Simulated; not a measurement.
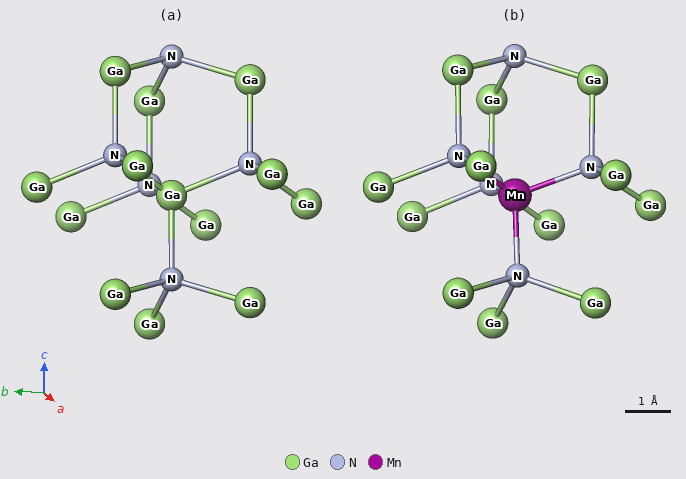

Left: perfect GaN. Right: the same region with one point defect, after relaxing the atoms in a supercell of 192 sites. Style: ball-and-stick. Shown: the atoms within 3.3 Å of one point, from a free direction.

Computed with DFT, PBEsol, PAW, plane waves. Set-up: plane-wave cutoff 420 eV; k-point mesh 1 × 1 × 1; mesh shifted by (0.25, 0.25, 0.25); collinear spin. Fermi-Dirac smearing of 0.01 eV. A uniform background neutralises the charged cell. The axes drawn are those of the host's conventional cell.

Q: What kind of defect was made?

A: A gallium atom is replaced by manganese.

The charge state of the cell is +1.

Q: What does the relaxation do around it?

A: In the host the Ga atom has 4 N at 1.95 Å; the Mn atom ends with 4 N at 1.87 to 1.88 Å. Of the host's atoms, a nitrogen atom moves furthest from its site, by 0.11 Å. The cell's net moment is 3.00 μB.

Limits of the set-up: the cell is charged, on a uniform background, and energies carry no finite-size correction.

The PBEsol relaxation behind this (192 atoms in its input) took 49 s on one NVIDIA GB300 GPU, with 8 threads of Arm Neoverse V2. Command: `dft run in.yaml --threads 8 --pin off --max-ram 118750MiB --runs-dir r --events-out ev --progress --plain --backend cuda --devices 0,`. The machine was shared with other jobs. The program was a development build.
